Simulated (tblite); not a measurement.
# CH₅NSi: geometry relaxation

- system: CH₅NSi
- method: GFN2-xTB geometry optimisation, gas phase (tblite 0.8.0)

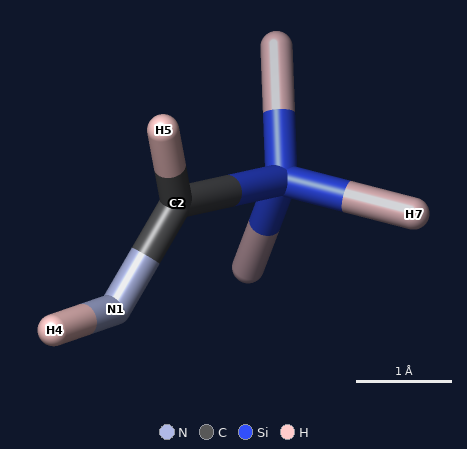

*The structure as given in the input (stick view, seen at a tilt; atoms are numbered from 1 in the order of the input).*

Bond lengths as drawn: C–H 1.10 Å, C–N 1.30 Å, C–Si 1.83 Å, H–N 1.04 Å and H–Si 1.45 to 1.49 Å.

### The input
```
{"job": {"kind": "relax", "xc": "GFN2-xTB", "basis": "xTB"}, "charge": 0, "multiplicity": 1}
N      1.488800     0.029200    -0.708300
C      0.693800     0.084100     0.315500
Si    -1.094000    -0.114600    -0.012700
H      2.518900     0.139300    -0.611700
H      1.105100     0.222000     1.326400
H     -1.675100    -0.847600     1.089500
H     -1.717800     1.232400    -0.102000
H     -1.310700    -0.735400    -1.321300
```

The first line tells a small driver script what to run in tblite; the rest is the geometry in Å.

Machine: 1 CPU thread, shared host.

Launched with:
```bash
OMP_NUM_THREADS=1 python <driver script> task.json out
```

### Output
```
step      E/eV     max force
  0    -252.45793    3.913
  1    -252.55439    2.924
  2    -252.60058    0.573
  3    -252.60587    0.250
  4    -252.61070    0.221
  5    -252.61343    0.274
  6    -252.61731    0.246
  7    -252.62029    0.149
  8    -252.62204    0.096
  9    -252.62275    0.083
 10    -252.62321    0.085
 11    -252.62369    0.077
 12    -252.62431    0.076
 13    -252.62488    0.074
 14    -252.62525    0.059
 15    -252.62545    0.038
 16    -252.62562    0.037
 17    -252.62582    0.041
 18    -252.62605    0.050
 19    -252.62629    0.059
 20    -252.62658    0.062
 21    -252.62692    0.058
 22    -252.62722    0.048
 23    -252.62737    0.035
 24    -252.62744    0.024
 25    -252.62751    0.027
 26    -252.62762    0.037
 27    -252.62776    0.043
 28    -252.62787    0.032
 29    -252.62793    0.024
 30    -252.62798    0.026
 31    -252.62808    0.039
 32    -252.62830    0.060
 33    -252.62874    0.094
 34    -252.62942    0.120
 35    -252.63017    0.103
 36    -252.63077    0.052
 37    -252.63109    0.060
 38    -252.63135    0.058
 39    -252.63165    0.061
 40    -252.63206    0.049
 41    -252.63256    0.078
 42    -252.63293    0.087
 43    -252.63329    0.064
 44    -252.63345    0.047
 45    -252.63351    0.020
 46    -252.63355    0.019
 47    -252.63358    0.031
 48    -252.63362    0.034
 49    -252.63366    0.024
 50    -252.63370    0.012
 51    -252.63372    0.012
 52    -252.63373    0.020
 53    -252.63375    0.027
 54    -252.63377    0.029
 55    -252.63380    0.019
 56    -252.63381    0.006
```

### Trajectory as extended XYZ (Å, eV, eV/Å), 26 of the 57 frames kept, from step=0 to step=56
```
8
Properties=species:S:1:pos:R:3:forces:R:3 step=0 energy=-252.45793
N     1.4888    0.0292   -0.7083   -1.0630   0.1050   1.2950
C     0.6938    0.0841    0.3155    3.5680   0.0030  -1.6070
Si   -1.0940   -0.1146   -0.0127   -1.5370   0.4220  -0.8090
H     2.5189    0.1393   -0.6117   -0.8770  -0.0380   0.4650
H     1.1051    0.2220    1.3264   -0.1540   0.0610   0.0400
H    -1.6751   -0.8476    1.0895   -0.1680  -0.2280   0.2830
H    -1.7178    1.2324   -0.1020    0.1580  -0.2400   0.1670
H    -1.3107   -0.7354   -1.3213    0.0730  -0.0840   0.1660
8
Properties=species:S:1:pos:R:3:forces:R:3 step=2 energy=-252.60058
N     1.4903    0.0307   -0.7074   -0.3130   0.0020  -0.0150
C     0.7425    0.0843    0.3053    0.0970  -0.1070  -0.5540
Si   -1.1208   -0.1047   -0.0278    0.1110   0.1370  -0.0110
H     2.4972    0.1381   -0.6014    0.0600   0.0210   0.2950
H     1.1029    0.2237    1.3280    0.1360   0.0750   0.1800
H    -1.6789   -0.8526    1.0955   -0.0710  -0.0640   0.0450
H    -1.7149    1.2284   -0.0979   -0.0240   0.1000   0.1190
H    -1.3094   -0.7384   -1.3189    0.0030  -0.1640  -0.0580
8
Properties=species:S:1:pos:R:3:forces:R:3 step=4 energy=-252.61070
N     1.4872    0.0307   -0.7168    0.1060   0.0050  -0.0970
C     0.7443    0.0807    0.2931   -0.0430   0.0040   0.0840
Si   -1.1186   -0.0991   -0.0293   -0.0300  -0.0300  -0.0060
H     2.4953    0.1386   -0.5874   -0.0430   0.0020   0.1560
H     1.1076    0.2266    1.3312    0.0160   0.0010  -0.2200
H    -1.6819   -0.8552    1.0969   -0.0040   0.0190  -0.0620
H    -1.7158    1.2332   -0.0918   -0.0110   0.0870   0.1030
H    -1.3091   -0.7461   -1.3205    0.0090  -0.0870   0.0410
8
Properties=species:S:1:pos:R:3:forces:R:3 step=7 energy=-252.62029
N     1.4917    0.0314   -0.7310    0.0900  -0.0130   0.1180
C     0.7427    0.0768    0.2772   -0.0930   0.0560  -0.0080
Si   -1.1217   -0.0943   -0.0331   -0.0850  -0.0030  -0.0230
H     2.4905    0.1400   -0.5497    0.0680   0.0060  -0.0390
H     1.1167    0.2303    1.3069   -0.0310  -0.0210  -0.1260
H    -1.6864   -0.8558    1.0900    0.0120   0.0320  -0.0560
H    -1.7170    1.2483   -0.0691    0.0470  -0.0620   0.0550
H    -1.3076   -0.7674   -1.3156   -0.0100   0.0060   0.0790
8
Properties=species:S:1:pos:R:3:forces:R:3 step=9 energy=-252.62275
N     1.4969    0.0308   -0.7290    0.0140  -0.0170   0.0090
C     0.7375    0.0787    0.2716    0.0100   0.0310  -0.0760
Si   -1.1263   -0.0934   -0.0351   -0.0150   0.0190  -0.0110
H     2.4937    0.1408   -0.5409    0.0710   0.0020  -0.0180
H     1.1173    0.2304    1.2937   -0.0560   0.0090   0.0510
H    -1.6871   -0.8543    1.0850   -0.0140  -0.0070   0.0050
H    -1.7150    1.2498   -0.0597    0.0220  -0.0300   0.0330
H    -1.3079   -0.7733   -1.3102   -0.0320  -0.0070   0.0070
8
Properties=species:S:1:pos:R:3:forces:R:3 step=11 energy=-252.62369
N     1.5013    0.0294   -0.7280    0.0350   0.0020  -0.0490
C     0.7360    0.0820    0.2671    0.0470   0.0020  -0.0020
Si   -1.1288   -0.0927   -0.0362    0.0460  -0.0240   0.0090
H     2.4994    0.1410   -0.5407    0.0090  -0.0110   0.0060
H     1.1125    0.2309    1.2923   -0.0690   0.0220   0.0270
H    -1.6880   -0.8541    1.0837   -0.0120  -0.0120   0.0150
H    -1.7128    1.2480   -0.0548   -0.0150   0.0380   0.0230
H    -1.3105   -0.7751   -1.3080   -0.0410  -0.0180  -0.0280
8
Properties=species:S:1:pos:R:3:forces:R:3 step=13 energy=-252.62488
N     1.5106    0.0278   -0.7303    0.0320   0.0240  -0.0180
C     0.7376    0.0863    0.2585    0.0240  -0.0400   0.0580
Si   -1.1292   -0.0928   -0.0379    0.0540  -0.0360   0.0040
H     2.5084    0.1405   -0.5376   -0.0270  -0.0180   0.0120
H     1.1007    0.2338    1.2910   -0.0380   0.0350  -0.0390
H    -1.6905   -0.8548    1.0825    0.0150  -0.0020   0.0010
H    -1.7108    1.2489   -0.0443   -0.0200   0.0380   0.0060
H    -1.3177   -0.7803   -1.3064   -0.0420   0.0000  -0.0260
8
Properties=species:S:1:pos:R:3:forces:R:3 step=16 energy=-252.62562
N     1.5165    0.0285   -0.7315   -0.0130  -0.0100   0.0220
C     0.7400    0.0847    0.2552   -0.0150  -0.0170  -0.0170
Si   -1.1262   -0.0945   -0.0393   -0.0230   0.0090  -0.0170
H     2.5126    0.1390   -0.5339    0.0120   0.0040   0.0130
H     1.0923    0.2391    1.2879    0.0220   0.0250   0.0090
H    -1.6900   -0.8554    1.0817    0.0300   0.0010  -0.0060
H    -1.7103    1.2510   -0.0375    0.0170  -0.0330  -0.0020
H    -1.3259   -0.7830   -1.3073   -0.0290   0.0210  -0.0020
8
Properties=species:S:1:pos:R:3:forces:R:3 step=18 energy=-252.62605
N     1.5194    0.0284   -0.7300   -0.0110  -0.0490   0.0030
C     0.7402    0.0810    0.2545   -0.0050   0.0360  -0.0310
Si   -1.1254   -0.0958   -0.0415   -0.0280   0.0040  -0.0080
H     2.5153    0.1381   -0.5311    0.0060   0.0190   0.0200
H     1.0889    0.2455    1.2862    0.0250   0.0030   0.0290
H    -1.6859   -0.8556    1.0807    0.0200  -0.0120   0.0050
H    -1.7088    1.2493   -0.0345    0.0140  -0.0170  -0.0050
H    -1.3346   -0.7816   -1.3087   -0.0220   0.0160  -0.0120
8
Properties=species:S:1:pos:R:3:forces:R:3 step=20 energy=-252.62658
N     1.5242    0.0242   -0.7283    0.0130  -0.0560  -0.0120
C     0.7398    0.0796    0.2515    0.0070   0.0610   0.0100
Si   -1.1263   -0.0974   -0.0452    0.0150  -0.0190   0.0110
H     2.5195    0.1384   -0.5255   -0.0240   0.0160   0.0170
H     1.0851    0.2544    1.2848    0.0020  -0.0130  -0.0100
H    -1.6790   -0.8570    1.0796    0.0060  -0.0280   0.0180
H    -1.7057    1.2463   -0.0300   -0.0070   0.0310  -0.0090
H    -1.3485   -0.7790   -1.3114   -0.0120   0.0070  -0.0260
8
Properties=species:S:1:pos:R:3:forces:R:3 step=22 energy=-252.62722
N     1.5302    0.0146   -0.7265    0.0180  -0.0140  -0.0010
C     0.7397    0.0821    0.2477    0.0050   0.0220   0.0290
Si   -1.1268   -0.1004   -0.0492    0.0320  -0.0150   0.0200
H     2.5229    0.1399   -0.5166   -0.0240  -0.0090   0.0020
H     1.0815    0.2648    1.2822   -0.0210   0.0010  -0.0430
H    -1.6697   -0.8610    1.0796   -0.0010  -0.0330   0.0150
H    -1.7022    1.2446   -0.0252   -0.0160   0.0390  -0.0100
H    -1.3666   -0.7751   -1.3166    0.0070   0.0090  -0.0100
8
Properties=species:S:1:pos:R:3:forces:R:3 step=25 energy=-252.62751
N     1.5315    0.0103   -0.7257   -0.0080   0.0020  -0.0020
C     0.7398    0.0838    0.2473   -0.0060  -0.0100  -0.0200
Si   -1.1256   -0.1016   -0.0488   -0.0210   0.0130   0.0070
H     2.5224    0.1395   -0.5134    0.0120  -0.0150   0.0000
H     1.0802    0.2687    1.2795   -0.0030   0.0210   0.0080
H    -1.6662   -0.8654    1.0807    0.0060  -0.0160  -0.0060
H    -1.7021    1.2461   -0.0253    0.0020  -0.0100  -0.0020
H    -1.3710   -0.7722   -1.3189    0.0170   0.0160   0.0140
8
Properties=species:S:1:pos:R:3:forces:R:3 step=27 energy=-252.62776
N     1.5333    0.0068   -0.7253   -0.0160  -0.0090  -0.0040
C     0.7390    0.0842    0.2453   -0.0020   0.0010  -0.0310
Si   -1.1261   -0.1015   -0.0469   -0.0340   0.0110  -0.0040
H     2.5236    0.1363   -0.5104    0.0130  -0.0110   0.0000
H     1.0766    0.2760    1.2762    0.0110   0.0200   0.0360
H    -1.6620   -0.8726    1.0810    0.0090   0.0030  -0.0190
H    -1.7020    1.2473   -0.0253    0.0040  -0.0250   0.0110
H    -1.3732   -0.7671   -1.3191    0.0140   0.0080   0.0100
8
Properties=species:S:1:pos:R:3:forces:R:3 step=29 energy=-252.62793
N     1.5356    0.0025   -0.7251   -0.0070  -0.0110   0.0010
C     0.7381    0.0851    0.2423    0.0020   0.0130   0.0050
Si   -1.1280   -0.1014   -0.0462    0.0040   0.0000  -0.0080
H     2.5256    0.1331   -0.5070   -0.0060  -0.0110  -0.0060
H     1.0731    0.2841    1.2741    0.0060   0.0120   0.0090
H    -1.6573   -0.8787    1.0802    0.0020   0.0080  -0.0140
H    -1.7015    1.2471   -0.0236   -0.0090  -0.0070   0.0210
H    -1.3766   -0.7624   -1.3193    0.0080  -0.0040  -0.0070
8
Properties=species:S:1:pos:R:3:forces:R:3 step=31 energy=-252.62808
N     1.5362   -0.0011   -0.7249    0.0050  -0.0050   0.0090
C     0.7377    0.0870    0.2411    0.0020   0.0120   0.0370
Si   -1.1290   -0.1011   -0.0467    0.0380  -0.0040  -0.0080
H     2.5262    0.1301   -0.5058   -0.0170  -0.0140  -0.0120
H     1.0720    0.2900    1.2739   -0.0050   0.0080  -0.0280
H    -1.6545   -0.8812    1.0781   -0.0080  -0.0010   0.0010
H    -1.7021    1.2460   -0.0203   -0.0210   0.0140   0.0200
H    -1.3773   -0.7602   -1.3200    0.0050  -0.0090  -0.0200
8
Properties=species:S:1:pos:R:3:forces:R:3 step=34 energy=-252.62942
N     1.5360   -0.0375   -0.7196    0.0060   0.0200   0.0840
C     0.7341    0.1079    0.2373    0.0310  -0.0180   0.0560
Si   -1.1293   -0.0970   -0.0503    0.0670  -0.0040  -0.0020
H     2.5259    0.0913   -0.4989   -0.0050  -0.0080  -0.0260
H     1.0624    0.3531    1.2661   -0.0060   0.0000  -0.1200
H    -1.6299   -0.9109    1.0578   -0.0430  -0.0280   0.0500
H    -1.7173    1.2400    0.0150   -0.0460   0.0470   0.0120
H    -1.3730   -0.7375   -1.3320   -0.0020  -0.0080  -0.0530
8
Properties=species:S:1:pos:R:3:forces:R:3 step=36 energy=-252.63077
N     1.5328   -0.0685   -0.7104    0.0140  -0.0050   0.0390
C     0.7316    0.1248    0.2380    0.0100  -0.0240  -0.0080
Si   -1.1271   -0.0925   -0.0521   -0.0170  -0.0060   0.0110
H     2.5237    0.0543   -0.4955    0.0340   0.0150  -0.0100
H     1.0571    0.4103    1.2533    0.0270   0.0120  -0.0360
H    -1.6106   -0.9394    1.0413   -0.0430  -0.0050   0.0290
H    -1.7353    1.2367    0.0460   -0.0250  -0.0050   0.0030
H    -1.3632   -0.7161   -1.3451    0.0000   0.0180  -0.0280
8
Properties=species:S:1:pos:R:3:forces:R:3 step=38 energy=-252.63135
N     1.5373   -0.0857   -0.7029    0.0240  -0.0350  -0.0390
C     0.7307    0.1296    0.2352   -0.0080  -0.0090  -0.0270
Si   -1.1280   -0.0929   -0.0532   -0.0360  -0.0150   0.0120
H     2.5278    0.0403   -0.4888    0.0260   0.0230   0.0070
H     1.0527    0.4416    1.2412    0.0310   0.0230   0.0400
H    -1.5998   -0.9552    1.0363   -0.0370   0.0210  -0.0040
H    -1.7418    1.2347    0.0612   -0.0090  -0.0400   0.0030
H    -1.3699   -0.7029   -1.3537    0.0090   0.0310   0.0080
8
Properties=species:S:1:pos:R:3:forces:R:3 step=40 energy=-252.63206
N     1.5431   -0.1123   -0.6940   -0.0050  -0.0260  -0.0270
C     0.7299    0.1381    0.2304    0.0240  -0.0040  -0.0250
Si   -1.1312   -0.0937   -0.0544    0.0260  -0.0110   0.0170
H     2.5339    0.0204   -0.4808   -0.0170   0.0200   0.0170
H     1.0494    0.4866    1.2269    0.0030   0.0110   0.0090
H    -1.5887   -0.9745    1.0271   -0.0380   0.0250  -0.0170
H    -1.7532    1.2284    0.0850   -0.0030  -0.0480  -0.0010
H    -1.3742   -0.6835   -1.3647    0.0090   0.0320   0.0260
8
Properties=species:S:1:pos:R:3:forces:R:3 step=43 energy=-252.63329
N     1.5423   -0.1356   -0.6895    0.0310  -0.0010  -0.0380
C     0.7332    0.1440    0.2295   -0.0250   0.0040   0.0590
Si   -1.1302   -0.0943   -0.0495    0.0620  -0.0050   0.0020
H     2.5336    0.0065   -0.4823   -0.0300  -0.0020   0.0030
H     1.0591    0.5191    1.2161   -0.0270   0.0020  -0.0340
H    -1.6010   -0.9816    1.0184   -0.0150  -0.0080   0.0010
H    -1.7725    1.2145    0.1037    0.0090   0.0010  -0.0030
H    -1.3555   -0.6632   -1.3709   -0.0050   0.0090   0.0100
8
Properties=species:S:1:pos:R:3:forces:R:3 step=45 energy=-252.63351
N     1.5438   -0.1380   -0.6899    0.0000   0.0000  -0.0010
C     0.7344    0.1425    0.2292   -0.0080   0.0030   0.0080
Si   -1.1268   -0.0956   -0.0479   -0.0110  -0.0080   0.0010
H     2.5336    0.0068   -0.4808    0.0000   0.0010  -0.0040
H     1.0578    0.5234    1.2126    0.0000   0.0080   0.0020
H    -1.6040   -0.9827    1.0183    0.0000  -0.0030  -0.0070
H    -1.7731    1.2118    0.1043    0.0200   0.0030   0.0030
H    -1.3566   -0.6587   -1.3703   -0.0010  -0.0030   0.0000
8
Properties=species:S:1:pos:R:3:forces:R:3 step=47 energy=-252.63358
N     1.5451   -0.1438   -0.6874   -0.0220   0.0030   0.0220
C     0.7336    0.1448    0.2281    0.0140   0.0000  -0.0170
Si   -1.1275   -0.0959   -0.0489   -0.0010  -0.0020   0.0020
H     2.5348    0.0015   -0.4779   -0.0050   0.0040  -0.0020
H     1.0551    0.5347    1.2088    0.0000   0.0020  -0.0050
H    -1.5984   -0.9884    1.0155   -0.0060  -0.0020  -0.0070
H    -1.7734    1.2112    0.1100    0.0180  -0.0040   0.0020
H    -1.3602   -0.6548   -1.3727    0.0010  -0.0010   0.0030
8
Properties=species:S:1:pos:R:3:forces:R:3 step=49 energy=-252.63366
N     1.5459   -0.1549   -0.6827   -0.0170  -0.0010   0.0170
C     0.7329    0.1488    0.2263    0.0110  -0.0010  -0.0190
Si   -1.1277   -0.0967   -0.0492    0.0070   0.0030   0.0010
H     2.5353   -0.0070   -0.4737   -0.0050   0.0060  -0.0020
H     1.0524    0.5551    1.2008    0.0030   0.0020   0.0020
H    -1.5931   -0.9978    1.0096   -0.0110  -0.0060   0.0000
H    -1.7741    1.2085    0.1206    0.0110   0.0000   0.0020
H    -1.3626   -0.6466   -1.3761    0.0010  -0.0030  -0.0010
8
Properties=species:S:1:pos:R:3:forces:R:3 step=52 energy=-252.63373
N     1.5452   -0.1630   -0.6795    0.0120  -0.0040  -0.0150
C     0.7327    0.1520    0.2252   -0.0110  -0.0020   0.0160
Si   -1.1271   -0.0974   -0.0484   -0.0040  -0.0030  -0.0010
H     2.5344   -0.0118   -0.4722    0.0010   0.0030  -0.0040
H     1.0524    0.5689    1.1950    0.0020   0.0070   0.0060
H    -1.5939   -1.0040    1.0051   -0.0050  -0.0040   0.0000
H    -1.7739    1.2062    0.1281    0.0040   0.0080   0.0010
H    -1.3607   -0.6413   -1.3780    0.0000  -0.0030  -0.0020
8
Properties=species:S:1:pos:R:3:forces:R:3 step=54 energy=-252.63377
N     1.5444   -0.1612   -0.6803    0.0180  -0.0020  -0.0220
C     0.7328    0.1507    0.2263   -0.0120  -0.0040   0.0260
Si   -1.1268   -0.0983   -0.0477   -0.0120  -0.0080   0.0010
H     2.5336   -0.0081   -0.4746    0.0030   0.0000  -0.0030
H     1.0536    0.5659    1.1967   -0.0010   0.0060   0.0020
H    -1.5994   -1.0030    1.0056    0.0030   0.0030  -0.0060
H    -1.7701    1.2074    0.1265    0.0020   0.0050   0.0000
H    -1.3590   -0.6440   -1.3771    0.0000   0.0000   0.0020
8
Properties=species:S:1:pos:R:3:forces:R:3 step=56 energy=-252.63381
N     1.5440   -0.1562   -0.6822    0.0020  -0.0010  -0.0030
C     0.7330    0.1477    0.2281    0.0000  -0.0020   0.0060
Si   -1.1270   -0.0995   -0.0473   -0.0040  -0.0020   0.0010
H     2.5333   -0.0023   -0.4775    0.0000   0.0010  -0.0010
H     1.0541    0.5586    1.2003   -0.0020   0.0000  -0.0020
H    -1.6039   -1.0000    1.0074    0.0030   0.0030  -0.0030
H    -1.7651    1.2097    0.1219   -0.0010   0.0010   0.0000
H    -1.3592   -0.6486   -1.3753    0.0010   0.0010   0.0020
```

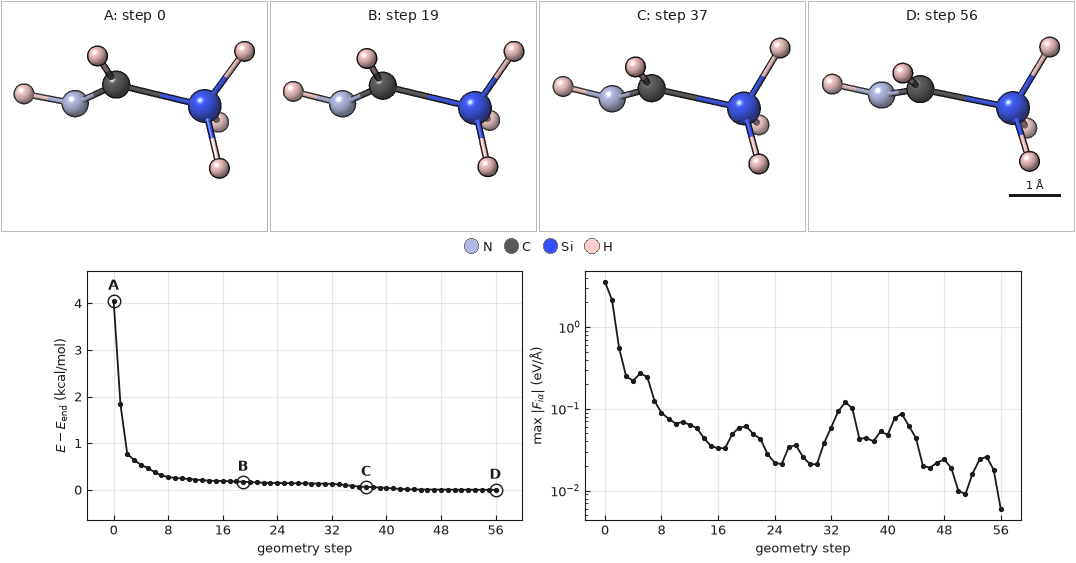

*Frames of the relaxation (ball-and-stick view, seen at a tilt) above the curves, on which the letters mark them (steps are counted from 0).*

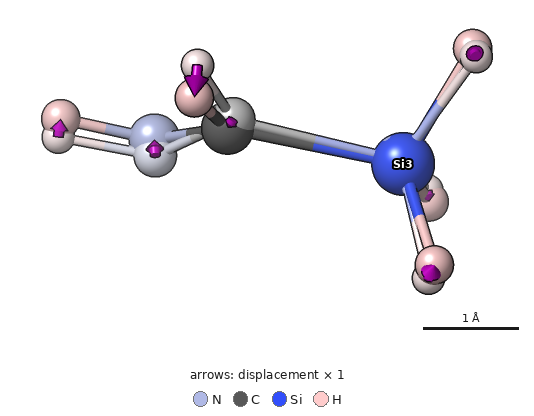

*Start (faint) and end (solid) with the displacements as pink arrows, at true length (ball-and-stick view, seen at a tilt). The two geometries are laid on each other by the best rigid fit.*

H5 moves most after the best rigid fit: 0.36 Å. By element the largest moves are H 0.36 Å, N 0.19 Å, C 0.11 Å, Si 0.05 Å. Distances before and after: C2–Si3 1.829 → 1.896 Å, N1–C2 1.297 → 1.256 Å, Si3–H6 1.446 → 1.467 Å, Si3–H7 1.487 → 1.466 Å. Among the angles that change: H7–Si3–H8 105.6° → 111.9°, C2–N1–H4 121.9° → 116.3°, Si3–C2–H5 123.0° → 117.5°. The energy falls by 4.06 kcal/mol in 56 geometry steps. Largest force component: 3.6 eV/Å at the start, 0.006 eV/Å at the end. (Atoms are counted from 1 in the order of the input.)

### Key numbers

```json
{"quantity": "outcome", "value": "converged"}
{"quantity": "total energy", "value": "−252.6338 eV"}
{"quantity": "peak memory", "value": "0.18 GiB"}
```

Cost: the GFN2-xTB geometry optimisation behind this (8 atoms in its input) took 0.27 s on one thread of Arm Neoverse N1. The machine was shared with other jobs, which can slow a run.
